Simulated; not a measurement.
# Dielectric response of SiO2 (110) films, part 3 of 5

How well do thin rutile SiO2 (110) films screen a perpendicular field?

Plane-wave DFT, PBEsol, built-in PAW.

So far. Step 8 (Response with the atoms relaxed, 12 atoms, units 2): The induced dipole is that of a conductor 5.76 Å thick. Step 9 (Relaxation, 18 atoms, units 3): The gap is 3.63 eV, with the valence edge 7.75 eV and the conduction edge 4.12 eV under the upper vacuum level.

## (10) Atoms held, 18 atoms, units 3, field 0.05 V/Å

Input file input.yaml:

```yaml
crystal:
  lattice:
    - [2.67, 0.0, 0.0]
    - [0.0, 5.91141269, 0.0]
    - [0.0, 0.0, 26.2050408147]
  atoms:
    - { symbol: O, position: [0.0, 0.5, 0.3422359128] }
    - { symbol: Si, position: [0.0, 0.0, 0.391403875] }
    - { symbol: Si, position: [0.5, 0.5, 0.3806894248] }
    - { symbol: O, position: [0.5, 0.8152795404, 0.3817484259] }
    - { symbol: O, position: [0.5, 0.1847204596, 0.3817484259] }
    - { symbol: O, position: [0.0, 0.5, 0.4309501483] }
    - { symbol: O, position: [0.0, 0.0, 0.4562529806] }
    - { symbol: Si, position: [0.0, 0.5, 0.5] }
    - { symbol: Si, position: [0.5, 0.0, 0.5] }
    - { symbol: O, position: [0.5, 0.3005538273, 0.5] }
    - { symbol: O, position: [0.5, 0.6994461727, 0.5] }
    - { symbol: O, position: [0.0, 0.0, 0.5437470194] }
    - { symbol: O, position: [0.0, 0.5, 0.5690498518] }
    - { symbol: Si, position: [0.0, 0.0, 0.6085961249] }
    - { symbol: Si, position: [0.5, 0.5, 0.6193105752] }
    - { symbol: O, position: [0.5, 0.8152795403, 0.6182515741] }
    - { symbol: O, position: [0.5, 0.1847204597, 0.6182515741] }
    - { symbol: O, position: [0.0, 0.5, 0.6577640872] }
kpoints:
  mp_grid: { grid: [10, 6, 1] }
hamiltonian:
  xc: pbesol
scf:
  occupations: { method: fixed }
  convergence: { dr2_threshold: 1.0e-10 }
efield:
  axis: 3
  dipole_correction: true
  ramp_position: 0.97
  ramp_width: 0.06
  amplitude: 0.05
output:
  write_potential: true
  write_density: true
  volumetric_format: npy
```

Run with:

```
dft run input.yaml --threads 4 --pin off --max-ram 12288MiB --backend cpu --events-out ev --progress --plain --runs-dir out
```

Numbers of over 12 decimals in the logs are rounded to 6 here.

Output:

```text
[...]
Crystal: 18 atoms, lattice volume = 413.607 Å³
Basis set: ecut = 420 eV, 8129 PW (Γ)
Bands: 66, of which v1, the nominal top of the filled ones, is band 48 counted from 1 (47 counted from 0)
Symmetry: 4 space group operations
k-points: 24 of 60
[...]
k-point 0: bands = [... 44 lower, -2.4398, -2.0812, -1.5779, -1.4452, 2.1486, 2.4174, 4.0566, 5.3381, ... 14 higher]
  k-point 1: bands = [... 44 lower, -2.4047, -2.1742, -1.6934, -1.5534, 2.2711, 2.4906, 4.2256, 5.4004, ... 14 higher]
  k-point 2: bands = [... 44 lower, -2.4068, -2.3250, -1.9291, -1.7931, 2.4900, 2.6429, 4.6555, 5.4112, ... 14 higher]
  k-point 23: bands = [... 44 lower, -2.2814, -2.0766, -2.0261, -1.8976, 3.4575, 3.5593, 5.7827, 6.2063, ... 14 higher]
[key lines of the parts left out:]
SCF converged after 13 iterations
Free energy (F): -10475.618860 eV
Fermi energy:    -1.445199 eV
Dipole field:    D = 0.013092 V/Å  (p = 0.029924 e·Å, saw-weighted, corrected)
```

Wall time 25 s (4 threads of Arm Neoverse V2, shared host); peak memory 1.2 GiB; 99 s of CPU time.

The dipole is 0.0299 e·Å, and the gap on the mesh 3.594 eV.

## (11) Single point, 18 atoms, units 3, field -0.05 V/Å

Edit input.yaml of step 10 so:

```diff
@@ -36,3 +36,3 @@
   ramp_width: 0.06
-  amplitude: 0.05
+  amplitude: -0.05
 output:
```

Output:

```text
[...]
Crystal: 18 atoms, lattice volume = 413.607 Å³
Basis set: ecut = 420 eV, 8129 PW (Γ)
Bands: 66, of which v1, the nominal top of the filled ones, is band 48 counted from 1 (47 counted from 0)
Symmetry: 4 space group operations
k-points: 24 of 60
[...]
k-point 0: bands = [... 44 lower, -2.4398, -2.0812, -1.5779, -1.4452, 2.1486, 2.4174, 4.0566, 5.3381, ... 14 higher]
  k-point 1: bands = [... 44 lower, -2.4047, -2.1742, -1.6934, -1.5534, 2.2711, 2.4906, 4.2256, 5.4004, ... 14 higher]
  k-point 2: bands = [... 44 lower, -2.4068, -2.3250, -1.9291, -1.7931, 2.4900, 2.6429, 4.6555, 5.4112, ... 14 higher]
  k-point 23: bands = [... 44 lower, -2.2814, -2.0766, -2.0261, -1.8976, 3.4575, 3.5593, 5.7827, 6.2063, ... 14 higher]
[key lines of the parts left out:]
SCF converged after 13 iterations
Free energy (F): -10475.618860 eV
Fermi energy:    -1.445199 eV
Dipole field:    D = -0.013092 V/Å  (p = -0.029924 e·Å, saw-weighted, corrected)
```

Wall time 25 s (4 threads); peak memory 1.2 GiB; 99 s of CPU time.

The dipole is -0.0299 e·Å, and the gap on the mesh 3.594 eV.

## (12) Response with the atoms held, 18 atoms, units 3

This step: plane-wave DFT, PBEsol, built-in PAW; response to a field along the normal, atoms held.

Local field over the applied field, running mean. From the potentials at -0.05 and 0.05 V/Å; running mean over 2.956 Å, taken twice. Local field over applied field against z:

```tsv
z (Å)	local field over applied field
5	0.997
6	0.972
7	0.883
8	0.716
9	0.511
10	0.356
11	0.288
12	0.278
13	0.283
14	0.279
15	0.283
16	0.336
17	0.473
18	0.674
19	0.855
20	0.960
21	0.994
22	1.000
```

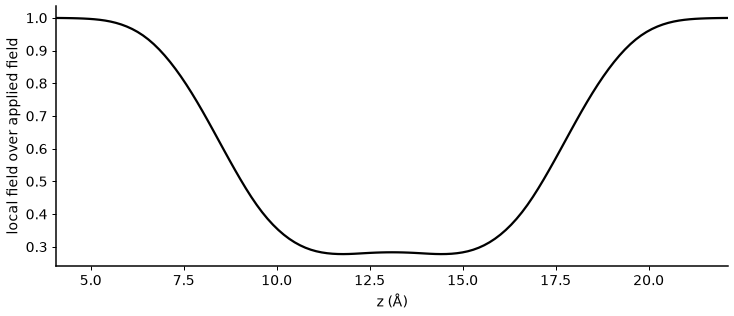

Local field over applied field, plotted against z.

The induced dipole is that of a conductor 6.86 Å thick.

## (13) Relaxing the slab, 24 atoms, units 4

This step: plane-wave DFT, PBEsol, built-in PAW.

System of this step: SiO2 (110), 4 units. The cell holds 24 atoms: 16 O and 8 Si. Its edges and angles: a = 2.670 Å, b = 5.911 Å, c = 29.161 Å, α = 90.0°, β = 90.0°, γ = 90.0°. It derives from SiO2 (rutile SiO2). Vacuum lies along c.

The next thickness, treated alike, so that differences show the interior and the faces cancel.

Input file input.yaml:

```yaml
crystal:
  lattice:
    - [2.67, 0.0, 0.0]
    - [0.0, 5.91141269, 0.0]
    - [0.0, 0.0, 29.1607471601]
  atoms:
    - { symbol: O, position: [0.0, 0.5, 0.3086340672] }
    - { symbol: Si, position: [0.0, 0.0, 0.3479613882] }
    - { symbol: Si, position: [0.5, 0.5, 0.3479613882] }
    - { symbol: O, position: [0.5, 0.806, 0.3479613882] }
    - { symbol: O, position: [0.5, 0.194, 0.3479613882] }
    - { symbol: O, position: [0.0, 0.5, 0.3872887091] }
    - { symbol: O, position: [0.0, 0.0, 0.4099931418] }
    - { symbol: Si, position: [0.0, 0.5, 0.4493204627] }
    - { symbol: Si, position: [0.5, 0.0, 0.4493204627] }
    - { symbol: O, position: [0.5, 0.306, 0.4493204627] }
    - { symbol: O, position: [0.5, 0.694, 0.4493204627] }
    - { symbol: O, position: [0.0, 0.0, 0.4886477837] }
    - { symbol: O, position: [0.0, 0.5, 0.5113522163] }
    - { symbol: Si, position: [0.0, 0.0, 0.5506795373] }
    - { symbol: Si, position: [0.5, 0.5, 0.5506795373] }
    - { symbol: O, position: [0.5, 0.806, 0.5506795373] }
    - { symbol: O, position: [0.5, 0.194, 0.5506795373] }
    - { symbol: O, position: [0.0, 0.5, 0.5900068582] }
    - { symbol: O, position: [0.0, 0.0, 0.6127112909] }
    - { symbol: Si, position: [0.0, 0.5, 0.6520386118] }
    - { symbol: Si, position: [0.5, 0.0, 0.6520386118] }
    - { symbol: O, position: [0.5, 0.306, 0.6520386118] }
    - { symbol: O, position: [0.5, 0.694, 0.6520386118] }
    - { symbol: O, position: [0.0, 0.0, 0.6913659328] }
kpoints:
  mp_grid: { grid: [10, 6, 1] }
hamiltonian:
  xc: pbesol
scf:
  occupations: { method: fixed }
  convergence: { dr2_threshold: 1.0e-09 }
efield:
  axis: 3
  dipole_correction: true
  ramp_position: 0.97
  ramp_width: 0.06
relax:
  f_tol: 0.003
  max_steps: 100
output:
  eigenvalues: true
  write_potential: true
  write_density: true
  volumetric_format: npy
```

Output:

```text
[...]
Crystal: 24 atoms, lattice volume = 460.258 Å³
Basis set: ecut = 420 eV, 9051 PW (Γ), exchange–correlation on 36×80×400 points (8 copies of the dense FFT grid, shifted against one another)
Bands: 88, of which v1, the nominal top of the filled ones, is band 64 counted from 1 (63 counted from 0)
Symmetry: 4 space group operations
k-points: 24 of 60
[...]
- { symbol: Si, position: [0, 0.0, 0.555051] }
    - { symbol: Si, position: [0.5, 0.5, 0.548011] }
[...]
- { symbol: O, position: [0, 0.0, 0.615007] }
    - { symbol: Si, position: [0, 0.5, 0.647113] }
    - { symbol: Si, position: [0.5, 0.0, 0.660294] }
    - { symbol: O, position: [0.5, 0.314883, 0.656956] }
    - { symbol: O, position: [0.5, 0.685117, 0.656956] }
    - { symbol: O, position: [0, 0.0, 0.694638] }
[key lines of the parts left out:]
SCF converged after 7 iterations
Free energy (F): -13968.705975 eV
Fermi energy:    -0.431175 eV
Dipole field:    D = -0.000000 V/Å  (p = -0.000000 e·Å, saw-weighted, corrected)
Work function:   Φ+ = 7.9973 eV   Φ− = 7.9973 eV
```

The job ended after 4.8 min (4 threads; peak memory 1.6 GiB; 19 min of CPU time).

The steps of the relaxation:

```tsv
step	energy less that of the first step (eV)	largest force component (eV/Å)
1	0.0000	4.9011
2	-1.2886	3.5655
3	-2.0852	1.1594
4	-2.1688	0.6207
5	-2.2035	0.2475
6	-2.2062	0.0357
7	-2.2063	0.0038
8	-2.2063	0.0012
```

The run keeps the 4 symmetry operations that it works with, so distortions that break them were not tested.

The atoms that moved most (Å):

```tsv
atom	dx	dy	dz	length
Si21	0.000	0.000	0.241	0.241
Si3	0.000	0.000	-0.241	0.241
O4	0.000	0.053	-0.143	0.153
O5	0.000	-0.053	-0.143	0.153
O23	0.000	-0.053	0.143	0.153
O22	0.000	0.053	0.143	0.153
Si20	0.000	0.000	-0.144	0.144
Si2	0.000	0.000	0.144	0.144
```

The relaxation took 8 steps and lowered the energy by 2.2 eV; the largest force on the free atoms ends at 0.0012 eV/Å.

The gap is 4.03 eV, with the valence edge 8.00 eV and the conduction edge 3.97 eV under the upper vacuum level.

## (14) Single point, 24 atoms, units 4, field 0.05 V/Å

Input file input.yaml:

```yaml
crystal:
  lattice:
    - [2.67, 0.0, 0.0]
    - [0.0, 5.91141269, 0.0]
    - [0.0, 0.0, 29.1607471601]
  atoms:
    - { symbol: O, position: [0.0, 0.5, 0.3053619854] }
    - { symbol: Si, position: [0.0, 0.0, 0.3528865937] }
    - { symbol: Si, position: [0.5, 0.5, 0.3397063075] }
    - { symbol: O, position: [0.5, 0.8148829735, 0.3430435965] }
    - { symbol: O, position: [0.5, 0.1851170265, 0.3430435965] }
    - { symbol: O, position: [0.0, 0.5, 0.3849934865] }
    - { symbol: O, position: [0.0, 0.0, 0.4109238053] }
    - { symbol: Si, position: [0.0, 0.5, 0.4449490029] }
    - { symbol: Si, position: [0.5, 0.0, 0.4519890213] }
    - { symbol: O, position: [0.5, 0.3042882535, 0.4483612419] }
    - { symbol: O, position: [0.5, 0.6957117465, 0.4483612419] }
    - { symbol: O, position: [0.0, 0.0, 0.4900221712] }
    - { symbol: O, position: [0.0, 0.5, 0.5099778284] }
    - { symbol: Si, position: [0.0, 0.0, 0.5550509975] }
    - { symbol: Si, position: [0.5, 0.5, 0.5480109785] }
    - { symbol: O, position: [0.5, 0.8042882534, 0.5516387584] }
    - { symbol: O, position: [0.5, 0.1957117466, 0.5516387584] }
    - { symbol: O, position: [0.0, 0.5, 0.5890761943] }
    - { symbol: O, position: [0.0, 0.0, 0.6150065137] }
    - { symbol: Si, position: [0.0, 0.5, 0.647113406] }
    - { symbol: Si, position: [0.5, 0.0, 0.6602936927] }
    - { symbol: O, position: [0.5, 0.3148829737, 0.6569564033] }
    - { symbol: O, position: [0.5, 0.6851170263, 0.6569564033] }
    - { symbol: O, position: [0.0, 0.0, 0.6946380149] }
kpoints:
  mp_grid: { grid: [10, 6, 1] }
hamiltonian:
  xc: pbesol
scf:
  occupations: { method: fixed }
  convergence: { dr2_threshold: 1.0e-10 }
efield:
  axis: 3
  dipole_correction: true
  ramp_position: 0.97
  ramp_width: 0.06
  amplitude: 0.05
output:
  write_potential: true
  write_density: true
  volumetric_format: npy
```

Output:

```text
[...]
Crystal: 24 atoms, lattice volume = 460.258 Å³
Basis set: ecut = 420 eV, 9051 PW (Γ)
Bands: 88, of which v1, the nominal top of the filled ones, is band 64 counted from 1 (63 counted from 0)
Symmetry: 4 space group operations
k-points: 24 of 60
[...]
k-point 0: bands = [... 60 lower, -1.2465, -0.8875, -0.5287, -0.3819, 3.5651, 3.7370, 5.2345, 5.8790, ... 20 higher]
  k-point 1: bands = [... 60 lower, -1.3592, -0.9994, -0.6403, -0.4912, 3.6778, 3.8336, 5.4126, 6.0348, ... 20 higher]
  k-point 2: bands = [... 60 lower, -1.3882, -1.2100, -0.8808, -0.7331, 3.8817, 4.0234, 5.8525, 6.3632, ... 20 higher]
  k-point 23: bands = [... 60 lower, -1.1952, -1.0441, -0.9746, -0.8248, 4.9087, 5.0525, 7.2400, 7.2500, ... 20 higher]
[key lines of the parts left out:]
SCF converged after 13 iterations
Free energy (F): -13968.706779 eV
Fermi energy:    -0.381922 eV
Dipole field:    D = 0.015406 V/Å  (p = 0.039187 e·Å, saw-weighted, corrected)
```

It took 46 s on 4 threads; peak memory 1.7 GiB; 3 min of CPU time.

The dipole is 0.0392 e·Å, and the gap on the mesh 3.947 eV.

## (15) Single point, 24 atoms, units 4, field -0.05 V/Å

Edit input.yaml of step 14 so:

```diff
@@ -42,3 +42,3 @@
   ramp_width: 0.06
-  amplitude: 0.05
+  amplitude: -0.05
 output:
```

Output:

```text
[...]
Crystal: 24 atoms, lattice volume = 460.258 Å³
Basis set: ecut = 420 eV, 9051 PW (Γ)
Bands: 88, of which v1, the nominal top of the filled ones, is band 64 counted from 1 (63 counted from 0)
Symmetry: 4 space group operations
k-points: 24 of 60
[...]
k-point 0: bands = [... 60 lower, -1.2465, -0.8875, -0.5287, -0.3819, 3.5651, 3.7370, 5.2345, 5.8790, ... 20 higher]
  k-point 1: bands = [... 60 lower, -1.3592, -0.9994, -0.6403, -0.4912, 3.6778, 3.8336, 5.4126, 6.0348, ... 20 higher]
  k-point 2: bands = [... 60 lower, -1.3882, -1.2100, -0.8808, -0.7331, 3.8817, 4.0234, 5.8525, 6.3632, ... 20 higher]
  k-point 23: bands = [... 60 lower, -1.1952, -1.0441, -0.9746, -0.8248, 4.9087, 5.0525, 7.2400, 7.2500, ... 20 higher]
[key lines of the parts left out:]
SCF converged after 13 iterations
Free energy (F): -13968.706779 eV
Fermi energy:    -0.381923 eV
Dipole field:    D = -0.015406 V/Å  (p = -0.039187 e·Å, saw-weighted, corrected)
```

It took 45 s on 4 threads; peak memory 1.7 GiB.

The dipole is -0.0392 e·Å, and the gap on the mesh 3.947 eV.

## (16) Response with the atoms held, 24 atoms, units 4

This step: plane-wave DFT, PBEsol, built-in PAW; response to a field along the normal, atoms held.

Local field over the applied field, running mean. From the potentials at -0.05 and 0.05 V/Å; running mean over 2.956 Å, taken twice. Table of local field over applied field by z:

```tsv
z (Å)	local field over applied field
4	1.000
6	0.970
8	0.710
10	0.356
12	0.280
14	0.290
16	0.287
18	0.285
20	0.478
22	0.857
24	0.994
```

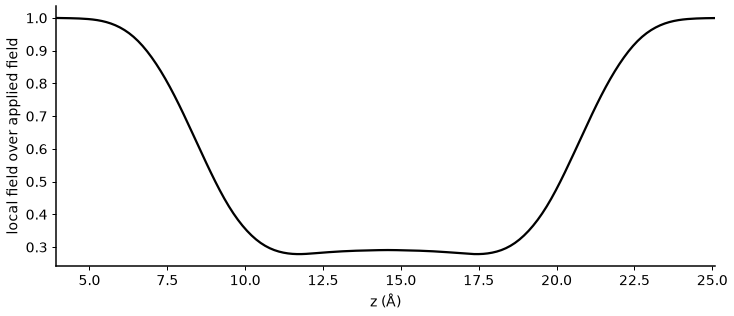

Local field over applied field against z.

The induced dipole is that of a conductor 8.99 Å thick.

## (17) Field on, atoms free, 24 atoms, units 4, field 0.05 V/Å

This step: plane-wave DFT, PBEsol, built-in PAW.

The same pair of relaxations in the field for this thickness.

Edit input.yaml of step 15 so:

```diff
@@ -42,3 +42,6 @@
   ramp_width: 0.06
-  amplitude: -0.05
+  amplitude: 0.05
+relax:
+  f_tol: 0.0006
+  max_steps: 70
 output:
```

Output:

```text
[...]
Crystal: 24 atoms, lattice volume = 460.258 Å³
Basis set: ecut = 420 eV, 9051 PW (Γ), exchange–correlation on 36×80×400 points (8 copies of the dense FFT grid, shifted against one another)
Bands: 88, of which v1, the nominal top of the filled ones, is band 64 counted from 1 (63 counted from 0)
Symmetry: 4 space group operations
k-points: 24 of 60
[...]
- { symbol: O, position: [0, 0, 0.490007] }
[...]
- { symbol: Si, position: [0, 0, 0.555089] }
    - { symbol: Si, position: [0.5, 0.5, 0.548030] }
[...]
- { symbol: O, position: [0, 0, 0.614997] }
    - { symbol: Si, position: [0, 0.5, 0.647136] }
    - { symbol: Si, position: [0.5, 0, 0.660327] }
    - { symbol: O, position: [0.5, 0.314876, 0.656941] }
    - { symbol: O, position: [0.5, 0.685124, 0.656941] }
    - { symbol: O, position: [0, 0, 0.694634] }
[key lines of the parts left out:]
SCF converged after 4 iterations
Free energy (F): -13968.707195 eV
Fermi energy:    -0.424115 eV
Dipole field:    D = 0.019183 V/Å  (p = 0.048793 e·Å, saw-weighted, corrected)
```

The job ended after 1.9 min (4 threads; peak memory 1.4 GiB; 7.3 min of CPU time).

Hardly anything moved in the relaxation; the energy changed by under 0.2 meV an atom.

The relaxation took 5 steps and lowered the energy by 2.4e-4 eV; the largest force on the free atoms ends at 3.4e-4 eV/Å.

The dipole is 0.0488 e·Å, and the gap on the mesh 4.018 eV.

## (18) Relaxing in the field, 24 atoms, units 4, field -0.05 V/Å

The opposite sign, again from the field-free geometry; the difference of the two cancels what relaxes without a field.

Edit input.yaml of step 17 so:

```diff
@@ -42,3 +42,3 @@
   ramp_width: 0.06
-  amplitude: 0.05
+  amplitude: -0.05
 relax:
```

Output:

```text
[...]
Crystal: 24 atoms, lattice volume = 460.258 Å³
Basis set: ecut = 420 eV, 9051 PW (Γ), exchange–correlation on 36×80×400 points (8 copies of the dense FFT grid, shifted against one another)
Bands: 88, of which v1, the nominal top of the filled ones, is band 64 counted from 1 (63 counted from 0)
Symmetry: 4 space group operations
k-points: 24 of 60
[...]
- { symbol: O, position: [0, 0, 0.490034] }
[...]
- { symbol: Si, position: [0, 0, 0.555016] }
    - { symbol: Si, position: [0.5, 0.5, 0.547994] }
[...]
- { symbol: O, position: [0, 0, 0.615017] }
    - { symbol: Si, position: [0, 0.5, 0.647092] }
    - { symbol: Si, position: [0.5, 0, 0.660264] }
    - { symbol: O, position: [0.5, 0.314889, 0.656973] }
    - { symbol: O, position: [0.5, 0.685111, 0.656973] }
    - { symbol: O, position: [0, 0, 0.694648] }
[key lines of the parts left out:]
SCF converged after 4 iterations
Free energy (F): -13968.707195 eV
Fermi energy:    -0.424115 eV
Dipole field:    D = -0.019183 V/Å  (p = -0.048793 e·Å, saw-weighted, corrected)
```

Wall time 1.8 min (4 threads); peak memory 1.4 GiB; 7.2 min of CPU time.

No atom moved by 0.005 Å in the relaxation.

The relaxation took 5 steps and lowered the energy by 2.4e-4 eV; the largest force on the free atoms ends at 3.5e-4 eV/Å.

The dipole is -0.0488 e·Å, and the gap on the mesh 4.018 eV.

## (19) Response with the atoms relaxed, 24 atoms, units 4

This step: plane-wave DFT, PBEsol, built-in PAW; response to a field along the normal, atoms relaxed.

Local field over the applied field, running mean. From the potentials at -0.05 and 0.05 V/Å; running mean over 2.956 Å, taken twice. The local field over applied field by z:

```tsv
z (Å)	local field over applied field
4	1.000
5	0.996
6	0.969
7	0.882
8	0.667
9	0.406
10	0.191
11	0.106
12	0.0847
13	0.0858
14	0.0903
15	0.0907
16	0.0876
17	0.0845
18	0.101
19	0.168
20	0.365
21	0.624
22	0.857
23	0.962
24	0.994
25	1.000
```

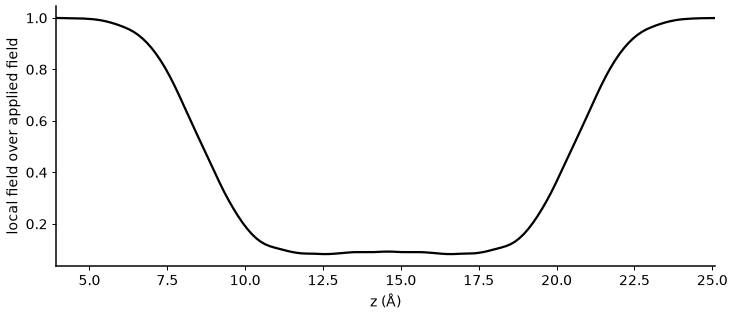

Local field over applied field, plotted against z.

The induced dipole is that of a conductor 11.19 Å thick.

(Continued in part 4 of 5.)

[Logs are printed without paths, hosts, clocks, repeated set-up lines and the standing remarks that a program may print on its own settings, such as how far it seeks lower states.]

[Hosts, paths, dates, database ids (printed as entryN), source tags and the programs' standing remarks are cut or masked in the printed files.]

[Maps of the electrostatic potential energy from the program leave out the sawtooth potential of an applied field or a dipole correction, so their vacuum need not be flat; planar profiles and work functions include it.]
